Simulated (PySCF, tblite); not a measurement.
**C₄H₁₀OSeSi₂: geometry, infrared bands and NMR shifts**

Wanted: the infrared bands and NMR shifts of C₄H₁₀OSeSi₂ (`C#C[C@@H](CO[SiH3])[SiH2][SeH]`), by calculation.

Computed with tblite 0.8.0 and PySCF 2.14.0, with density-fitted response routines of our own, on a single molecule in the gas phase. Atoms count from 0, in the outputs and in this text.

**1. The molecule as given**

18 atoms, charge 0, multiplicity 1; geometry from: force field or distance geometry start.

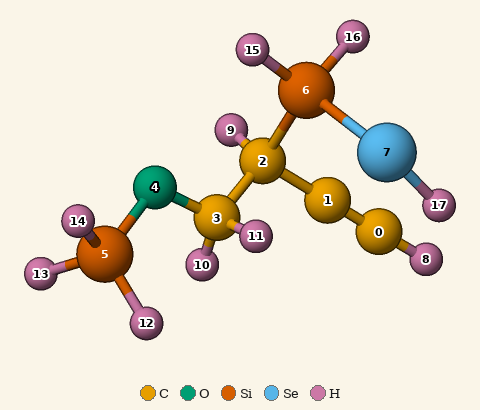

The starting geometry (carbon amber, oxygen teal, silicon orange, selenium blue, hydrogen pink), atoms numbered.

**2. Optimising the geometry with GFN2-xTB**

What the job is given:

```
{"job": {"kind": "relax", "xc": "GFN2-xTB", "basis": "xTB"}, "charge": 0, "multiplicity": 1}
C     -2.439800     0.970000    -1.718500
C     -1.621300     0.242800    -1.268700
C     -0.586600    -0.676300    -0.707700
C      0.662700     0.117100    -0.425900
O      1.699300    -0.629900     0.109000
Si     3.097000     0.318300     0.409900
Si    -1.339000    -1.328000     0.874300
Se    -1.938200     0.458400     2.175300
H     -3.192600     1.624900    -2.110200
H     -0.451600    -1.525600    -1.397900
H      0.956100     0.662700    -1.338400
H      0.353400     0.827700     0.397900
H      2.840600     1.753600     0.449200
H      3.990700     0.067100    -0.743000
H      3.715700    -0.137900     1.664000
H     -0.438300    -2.161800     1.656700
H     -2.586400    -2.070400     0.576600
H     -2.730300     1.493600     1.385900
```

Run with:

```bash
> OMP_NUM_THREADS=1 python probes_run.py task.json out
```

One launch serves the whole session: the jobs run in the order shown.

Output:

```text
step      E/eV     max force
  0    -662.43517    2.875
  1    -662.44450    6.390
  2    -662.67778    0.742
  3    -662.72008    0.672
  4    -662.77332    0.935
  5    -662.80694    0.650
  6    -662.84867    0.494
  7    -662.87708    0.439
  8    -662.90001    0.433
  9    -662.91866    0.357
 10    -662.93568    0.314
 11    -662.95272    0.287
 12    -662.96726    0.222
 13    -662.97821    0.282
 14    -662.98705    0.252
 15    -662.99524    0.299
 16    -663.00529    0.282
 17    -663.01517    0.318
 18    -663.02273    0.275
 19    -663.02869    0.186
 20    -663.03376    0.221
 21    -663.03917    0.210
 22    -663.04688    0.308
 23    -663.05612    0.300
 24    -663.06418    0.244
 25    -663.06933    0.158
 26    -663.07293    0.143
 27    -663.07731    0.165
 28    -663.08335    0.240
 29    -663.09014    0.270
 30    -663.09612    0.229
 31    -663.10120    0.190
 32    -663.10649    0.189
 33    -663.11183    0.169
 34    -663.11632    0.151
 35    -663.11955    0.118
 36    -663.12224    0.120
 37    -663.12537    0.170
 38    -663.12837    0.207
 39    -663.13185    0.160
 40    -663.13495    0.139
 41    -663.13693    0.127
 42    -663.13917    0.131
 43    -663.14176    0.119
 44    -663.14422    0.122
 45    -663.14605    0.109
 46    -663.14731    0.089
 47    -663.14830    0.079
 48    -663.14911    0.072
 49    -663.14983    0.063
 50    -663.15042    0.056
 51    -663.15087    0.053
 52    -663.15119    0.045
 53    -663.15149    0.040
 54    -663.15180    0.040
 55    -663.15215    0.049
 56    -663.15255    0.055
 57    -663.15304    0.069
 58    -663.15361    0.079
 59    -663.15417    0.075
 60    -663.15457    0.048
 61    -663.15481    0.039
 62    -663.15500    0.034
 63    -663.15524    0.040
 64    -663.15559    0.051
 65    -663.15604    0.051
 66    -663.15645    0.036
 67    -663.15668    0.032
 68    -663.15679    0.028
 69    -663.15688    0.026
 70    -663.15700    0.031
 71    -663.15718    0.041
 72    -663.15737    0.044
 73    -663.15748    0.021
 74    -663.15753    0.017
 75    -663.15757    0.014
 76    -663.15760    0.018
 77    -663.15765    0.022
 78    -663.15771    0.017
 79    -663.15775    0.015
 80    -663.15780    0.015
 81    -663.15785    0.016
 82    -663.15790    0.018
 83    -663.15794    0.016
 84    -663.15797    0.012
 85    -663.15800    0.013
 86    -663.15805    0.021
 87    -663.15814    0.038
 88    -663.15827    0.047
 89    -663.15839    0.037
 90    -663.15847    0.027
 91    -663.15854    0.028
 92    -663.15864    0.032
 93    -663.15879    0.048
 94    -663.15896    0.044
 95    -663.15908    0.021
 96    -663.15914    0.016
 97    -663.15917    0.018
 98    -663.15923    0.027
 99    -663.15929    0.025
100    -663.15936    0.017
101    -663.15941    0.016
102    -663.15946    0.019
103    -663.15953    0.026
104    -663.15961    0.024
105    -663.15968    0.059
106    -663.15975    0.057
107    -663.15985    0.042
108    -663.16024    0.058
109    -663.16061    0.069
110    -663.16115    0.075
111    -663.16155    0.042
112    -663.16178    0.031
113    -663.16194    0.029
114    -663.16206    0.029
115    -663.16233    0.033
116    -663.16253    0.041
117    -663.16275    0.048
118    -663.16292    0.039
119    -663.16298    0.022
120    -663.16307    0.017
121    -663.16309    0.013
122    -663.16311    0.012
123    -663.16312    0.013
124    -663.16314    0.012
125    -663.16315    0.010
126    -663.16317    0.014
127    -663.16320    0.016
128    -663.16324    0.019
129    -663.16329    0.019
130    -663.16333    0.019
131    -663.16337    0.012
132    -663.16339    0.013
133    -663.16341    0.011
134    -663.16343    0.011
135    -663.16345    0.011
136    -663.16347    0.007
```

Relaxation path: (not every step is listed)

```
step  energy from step 0 (eV)  largest force (eV/Å)
   0                   0.0000                2.8753
   1                  -0.0093                6.3898
   2                  -0.2426                0.7415
   3                  -0.2849                0.6723
   4                  -0.3382                0.9349
   5                  -0.3718                0.6499
   6                  -0.4135                0.4938
   7                  -0.4419                0.4385
   8                  -0.4648                0.4333
  20                  -0.5986                0.2207
  32                  -0.6713                0.1889
  44                  -0.7091                0.1220
  56                  -0.7174                0.0548
  68                  -0.7216                0.0279
  80                  -0.7226                0.0146
  92                  -0.7235                0.0322
 104                  -0.7244                0.0244
 116                  -0.7274                0.0407
 128                  -0.7281                0.0186
 131                  -0.7282                0.0120
 132                  -0.7282                0.0132
 133                  -0.7282                0.0114
 134                  -0.7283                0.0114
 135                  -0.7283                0.0106
 136                  -0.7283                0.0073
```

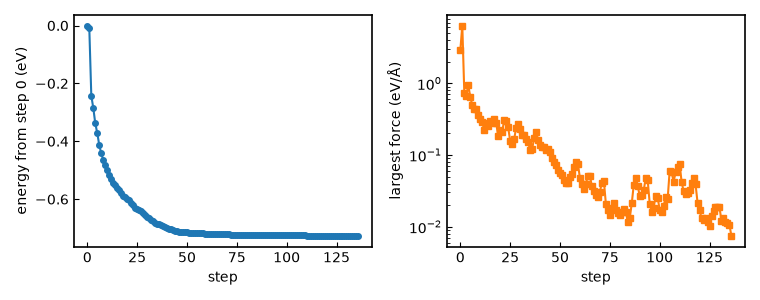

Energy and force, step by step.

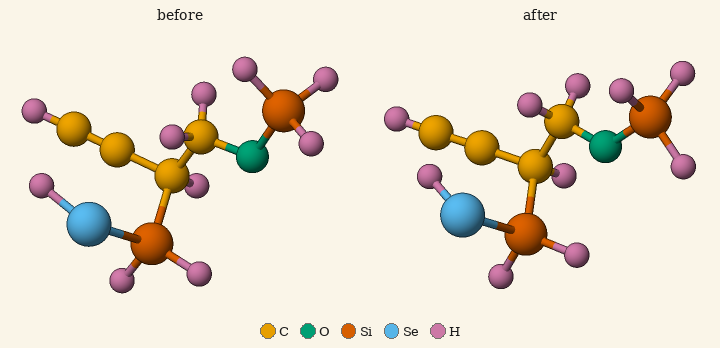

The geometry before (left) and after (right).

Distances of close pairs at the start and the end, largest changes first:

| bond | before (Å) | after (Å) | change (Å) |
| --- | --- | --- | --- |
| O4–Si5 | 1.716 | 1.625 | -0.091 |
| Se7–H17 | 1.524 | 1.437 | -0.087 |
| C2–Si6 | 1.869 | 1.923 | +0.054 |
| C1–C2 | 1.493 | 1.440 | -0.054 |
| C3–H11 | 1.131 | 1.099 | -0.032 |
| C0–H8 | 1.072 | 1.049 | -0.023 |
| C2–C3 | 1.507 | 1.525 | +0.019 |
| Si5–H14 | 1.471 | 1.453 | -0.018 |

The next job starts from the end point, and lists it.

**3. Harmonic vibrations with GFN2-xTB**

What the job is given:

```
{"job": {"kind": "ir", "xc": "GFN2-xTB", "basis": "xTB"}, "charge": 0, "multiplicity": 1}
C     -2.690888     0.825842    -1.739826
C     -1.761726     0.181901    -1.342011
C     -0.654183    -0.539628    -0.771850
C      0.571442     0.356594    -0.628647
O      1.483643    -0.289567     0.207347
Si     2.991036     0.169906     0.603842
Si    -1.115817    -1.220343     0.966319
Se    -1.730540     0.558260     2.257650
H     -3.497139     1.367186    -2.136026
H     -0.404996    -1.389516    -1.411917
H      1.027120     0.567510    -1.604855
H      0.276950     1.317366    -0.183271
H      2.986690     1.460156     1.295873
H      3.816193     0.289882    -0.602517
H      3.346142    -0.958809     1.447727
H     -0.043602    -1.904993     1.665598
H     -2.286976    -2.084168     0.787041
H     -2.322109     1.298737     1.177865
```

Output:

```text
mode    cm-1     km/mol
  1       5.8      0.02
  2      39.2      2.00
  3      59.4      5.01
  4      85.6      0.44
  5      96.9      1.56
  6     132.9      1.16
  7     137.3     23.22
  8     166.5      3.84
  9     208.2     10.87
 10     237.7      8.04
 11     359.0     12.85
 12     363.9     14.91
 13     386.7     10.89
 14     447.0     21.01
 15     476.5     41.33
 16     541.7     31.60
 17     595.9     84.12
 18     597.2      8.75
 19     607.2     22.24
 20     629.3     38.10
 21     663.6     54.28
 22     665.3    125.45
 23     721.4    220.91
 24     742.9    327.95
 25     771.2    145.93
 26     796.5    235.99
 27     826.6     51.87
 28     833.4    482.97
 29     968.2     32.31
 30    1034.0     18.80
 31    1084.2      3.71
 32    1141.0    224.12
 33    1150.6     20.64
 34    1215.1     20.51
 35    1269.9      5.13
 36    1344.8     19.71
 37    1496.6      0.34
 38    2070.7    242.79
 39    2223.4    372.49
 40    2239.9    315.63
 41    2259.7    169.05
 42    2276.5     20.21
 43    2350.3    160.02
 44    2363.7    280.11
 45    2872.7     60.58
 46    2904.4     49.37
 47    2943.6     32.23
 48    3397.6      8.00
```

The strongest bands and the atoms that carry them (share of the mass-weighted mode):

| cm⁻¹ | km/mol | atoms |
| --- | --- | --- |
| 743 | 327.9 | H14 58 %, H13 17 %, H12 16 % |
| 796 | 236.0 | H12 29 %, H13 29 %, H14 23 % |
| 833 | 483.0 | Si5 24 %, H13 22 %, H12 21 %, O4 13 % |
| 1141 | 224.1 | O4 54 %, C3 37 % |
| 2071 | 242.8 | H17 99 % |
| 2223 | 372.5 | H13 76 %, H12 20 % |
| 2240 | 315.6 | H16 96 % |
| 2364 | 280.1 | H15 93 % |

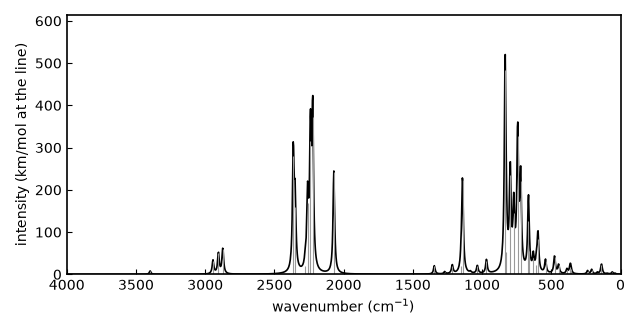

The infrared spectrum from these modes, unscaled. Lines are broadened to a width of 14 cm⁻¹ (Lorentzian).

**4. NMR shieldings: PBE0/pcSseg-1**

Same as in step 3 but for these lines:

```diff
@@ -1,2 +1,2 @@
-{"job": {"kind": "ir", "xc": "GFN2-xTB", "basis": "xTB"}, "charge": 0, "multiplicity": 1}
+{"job": {"kind": "nmr", "xc": "PBE0", "basis": "pcSseg-1"}, "charge": 0, "multiplicity": 1}
 C     -2.690888     0.825842    -1.739826
```

Level: GIAO PBE0/pcSseg-1 NMR shielding, non-relativistic, gas phase.

Output:

```text
coarse grid: 70776 points
cycle   1  E = -3212.9618543896  dE = -7.906e-02  |g| = 9.487e-01  |ddm| = 4.110e+00
cycle   2  E = -3212.8627534548  dE =  9.910e-02  |g| = 1.081e+00  |ddm| = 1.874e+00
cycle   3  E = -3213.0540858109  dE = -1.913e-01  |g| = 2.770e-01  |ddm| = 1.414e+00
cycle   4  E = -3213.0665888859  dE = -1.250e-02  |g| = 5.108e-02  |ddm| = 2.732e-01
cycle   5  E = -3213.0669598161  dE = -3.709e-04  |g| = 2.824e-02  |ddm| = 6.851e-02
cycle   6  E = -3213.0671342555  dE = -1.744e-04  |g| = 9.588e-03  |ddm| = 2.556e-02
cycle   7  E = -3213.0671575679  dE = -2.331e-05  |g| = 1.721e-03  |ddm| = 9.474e-03
cycle   8  E = -3213.0671583259  dE = -7.580e-07  |g| = 3.736e-04  |ddm| = 2.346e-03
final grid: 146688 points
cycle   9  E = -3213.0671777340  dE = -5.495e-08  |g| = 4.248e-04  |ddm| = 4.252e-03
cycle  10  E = -3213.0671777075  dE =  2.650e-08  |g| = 5.403e-04  |ddm| = 1.094e-03
cycle  11  E = -3213.0671777778  dE = -7.022e-08  |g| = 1.057e-04  |ddm| = 6.339e-04
cycle  12  E = -3213.0671777805  dE = -2.780e-09  |g| = 1.695e-05  |ddm| = 8.420e-05
cycle  13  E = -3213.0671777806  dE = -6.548e-11  |g| = 3.983e-06  |ddm| = 1.807e-05
converged SCF energy = -3213.0671777806

GIAO shielding tensors (ppm)
atom      isotropic    diamagn.    paramagn.     s11        s22        s33       span
  0 C      108.116     258.030    -149.914     35.123     37.662    251.564    216.441
  1 C      100.988     262.281    -161.293      3.558      6.515    292.891    289.333
  2 C      162.570     250.872     -88.303    144.126    160.191    183.393     39.267
  3 C      119.821     244.877    -125.056     91.114    103.306    165.044     73.930
  4 O      307.846     400.199     -92.353    277.385    309.638    336.515     59.130
  5 Si     384.822     880.260    -495.438    339.342    346.122    469.004    129.662
  6 Si     375.184     877.785    -502.602    329.504    382.826    413.221     83.717
  7 Se    2374.353    3002.422    -628.069   2124.610   2234.370   2764.079    639.469
  8 H       30.140      34.186      -4.046     24.287     25.094     41.040     16.753
  9 H       29.120      29.076       0.043     24.595     27.594     35.171     10.576
 10 H       27.691      30.531      -2.840     22.472     28.552     32.049      9.577
 11 H       27.727      31.750      -4.023     25.211     28.286     29.684      4.473
 12 H       26.807      29.250      -2.443     23.009     25.669     31.743      8.734
 13 H       26.809      28.826      -2.018     23.204     24.823     32.400      9.196
 14 H       26.854      29.396      -2.542     22.836     25.281     32.445      9.610
 15 H       26.541      28.758      -2.217     22.405     25.280     31.938      9.533
 16 H       26.735      27.590      -0.855     21.859     24.728     33.616     11.756
 17 H       30.985      31.794      -0.809     19.318     26.736     46.900     27.582
```

Wall time 93 s (1 thread of Arm Neoverse N1, shared host); peak memory 1.1 GiB.

The references, computed at this level on geometries of the same kind, shield at (ppm): 1H TMS 31.72, 13C TMS 186.9, 29Si TMS 349.2, 17O H2O 336.1, 77Se Me2Se 1758. Their shielding less the atom's gives the shift. The references are single molecules in the gas phase, so shifts against H2O, NH3, PH3, H3PO4 or CFCl3 are not on the usual liquid scales and can be off by tens of ppm. Atoms listed in one row are averaged.

```
        atoms                                    environment  σ (ppm)  δ (ppm)
           C1                                  alkyne carbon    101.0     85.9
           C0                         terminal alkyne carbon    108.1     78.8
           C3                            sp3 CH2 bonded to O    119.8     67.1
           C2                propargylic sp3 CH bonded to Si    162.6     24.4
          H15          hydrogen on a silicon bonded to C, Se    26.54     5.18
          H16          hydrogen on a silicon bonded to C, Se    26.73     4.98
H12, H13, H14              hydrogen on a silicon bonded to O    26.82     4.89
          H10             hydrogen on an sp3 CH2 bonded to O    27.69     4.03
          H11             hydrogen on an sp3 CH2 bonded to O    27.73     3.99
           H9  hydrogen on a propargylic sp3 CH bonded to Si    29.12     2.60
           H8           hydrogen on a terminal alkyne carbon    30.14     1.58
          H17            hydrogen on a selenium bonded to Si    30.98     0.73
           O4                         oxygen bonded to C, Si    307.8     28.2
          Si6                   silicon bonded to C, Se, 2 H    375.2    -26.0
          Si5                       silicon bonded to O, 3 H    384.8    -35.7
          Se7                       selenium bonded to Si, H     2374     -616
```

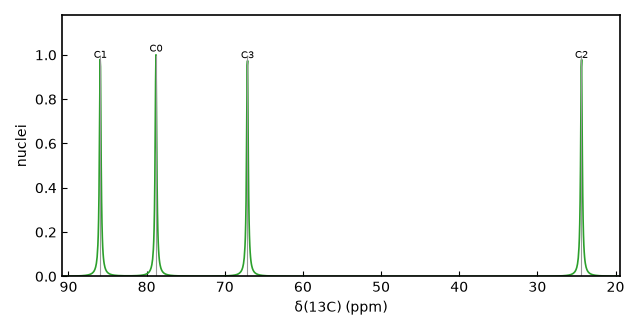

13C lines at the computed shifts, without couplings. Lines are broadened to a width of 0.25 ppm (Lorentzian).

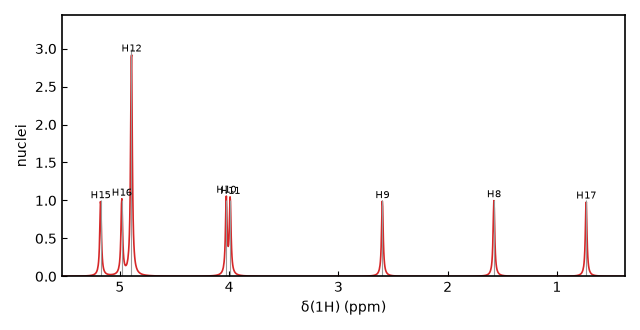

1H lines at the computed shifts, without couplings. Lines are broadened to a width of 0.02 ppm (Lorentzian).

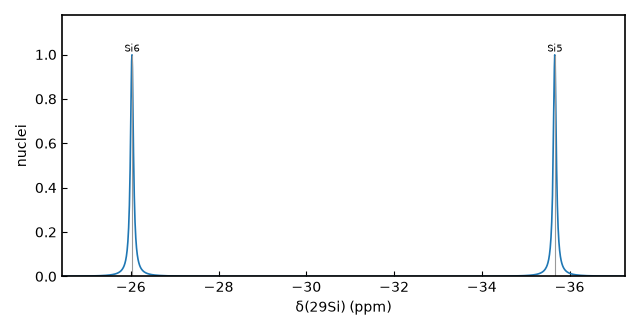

29Si lines at the computed shifts, without couplings. Lines are broadened to a width of 0.08 ppm (Lorentzian).

The run also stored atomic charges by several schemes (e):

```csv
atoms,Mulliken,IAO,Hirshfeld,ESP fit
C0,-0.38,-0.26,-0.11,-0.38
C1,0.25,-0.03,-0.04,-0.12
C2,-0.54,-0.39,-0.10,-0.02
C3,0.17,-0.03,0.01,0.04
O4,-0.67,-0.64,-0.20,-0.48
Si5,0.71,0.87,0.39,0.62
Si6,0.72,0.66,0.30,0.30
Se7,-0.44,-0.25,-0.10,-0.28
```

IAO charges:

C0 -0.26; C1 -0.03; C2 -0.39; C3 -0.03; O4 -0.64; Si5 0.87; Si6 0.66; Se7 -0.25; H8 0.20; H9 0.18; H10 0.13; H11 0.13; H12 -0.15; H13 -0.15; H14 -0.13; H15 -0.09; H16 -0.12; H17 0.07

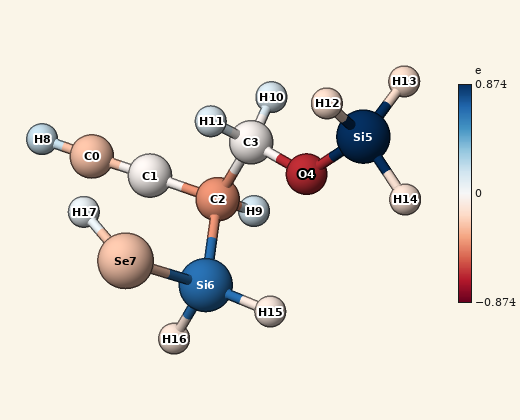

IAO charges, as colours on the atoms.

Mayer bond orders: C0–C1 2.52, C1–C2 1.01, C2–C3 1.00, C3–O4 0.88, O4–Si5 0.93, C2–Si6 0.82, Si6–Se7 0.95.

**5. Outcome**

| quantity | value |
| --- | --- |
| strongest single infrared mode (GFN2-xTB) | 833 cm⁻¹, 483 km/mol |
| zero-point energy (GFN2-xTB) | 72.6 kcal/mol |
| 13C shifts against TMS (PBE0/pcSseg-1) | 85.9, 78.8, 67.1, 24.4 ppm |
| 1H shifts against TMS (PBE0/pcSseg-1, means over atoms taken as alike) | 5.18, 4.98, 4.89, 4.03, 3.99, 2.60, 1.58, 0.73 ppm |
| 17O shifts against H2O (PBE0/pcSseg-1) | 28.2 ppm |
| 29Si shifts against TMS (PBE0/pcSseg-1) | -26.0, -35.7 ppm |
| 77Se shifts against Me2Se (PBE0/pcSseg-1) | -616 ppm |

Over 136 steps the energy fell by 0.728 eV; of the close pairs, O4–Si5 changed most, 1.716 to 1.625 Å. No mode is imaginary among the 48: a minimum at this level. The strongest single mode, at 833 cm⁻¹, is carried by Si5, H13, H12, O4. GFN2-xTB is a fitted tight-binding method: band positions and strengths are rough. Its intensities can rank the bands wrongly. At PBE0/pcSseg-1: Shielding is most anisotropic at Se7 (span 639 ppm, paramagnetic term -628 ppm). Spin-orbit coupling is left out, which matters for shieldings and couplings at and beside the heavy atoms.
